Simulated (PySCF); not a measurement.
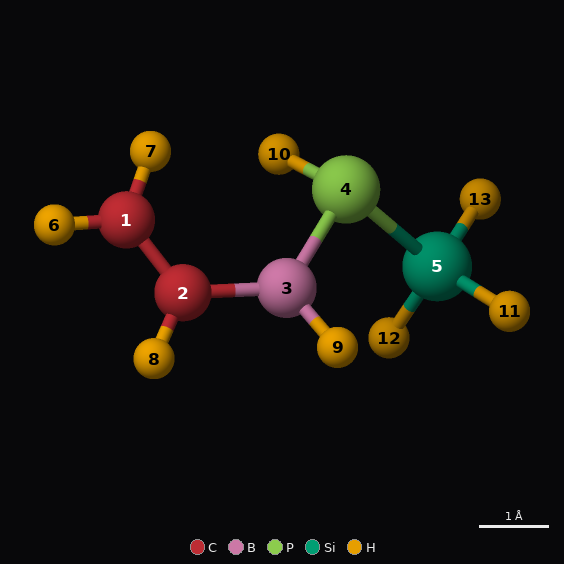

The view is orthographic, and the bar gives the scale. The geometry was computed by an optimisation with PBE0-D3(BJ)/def2-SVP. No frequency run is at hand to confirm it as a minimum.

Give an XYZ file in the frame of the picture: x to the right, y up, z towards the viewer, origin at the mean of the atomic positions.

```xyz
13
C2H8BPSi
C   -2.34   0.54   1.12
C   -1.52  -0.52   1.12
B   -0.01  -0.45   0.79
P    0.86   0.99  -0.07
Si   2.19  -0.14  -1.49
H   -3.39   0.47   1.42
H   -1.99   1.54   0.83
H   -1.94  -1.48   1.44
H    0.73  -1.32   1.20
H   -0.12   1.50  -0.96
H    3.24  -0.79  -0.66
H    1.48  -1.18  -2.30
H    2.82   0.84  -2.43
```

The PBE0-D3(BJ)/def2-SVP geometry optimisation behind this (13 atoms in its input) took 28 s (wall time) on one thread of Arm Neoverse V2, with a peak memory of 0.51 GiB. The host was shared with other jobs.
